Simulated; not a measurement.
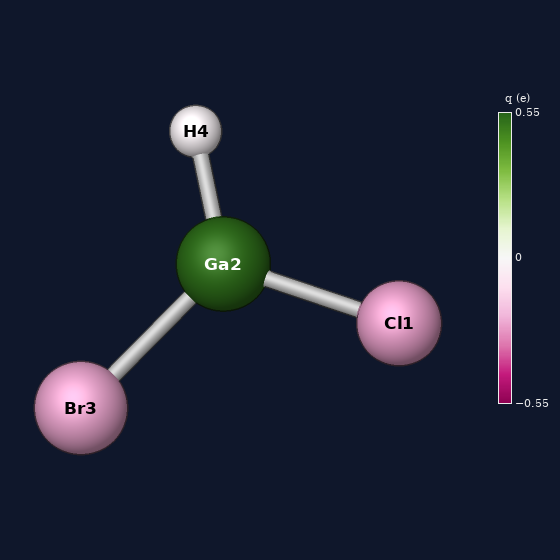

Atoms are coloured by their Mulliken charges. Computed geometry: PBE0-D4/def2-TZVP optimisation. No frequency run is at hand to confirm it as a minimum. Method: RKS PBE0-D4/def2-TZVP.

Give the Mulliken charges atom by atom.

```json
{"atom": "Cl1", "value (e)": "−0.25"}
{"atom": "Ga2", "value (e)": "0.52"}
{"atom": "Br3", "value (e)": "−0.25"}
{"atom": "H4", "value (e)": "−0.02"}
```

Mulliken values depend strongly on the basis set and can even reverse the polarity of a bond.

The PBE0-D4/def2-TZVP relaxation behind this (4 atoms in its input) took 11 s (wall time) on 4 threads (processor not recorded). The program was a development build.
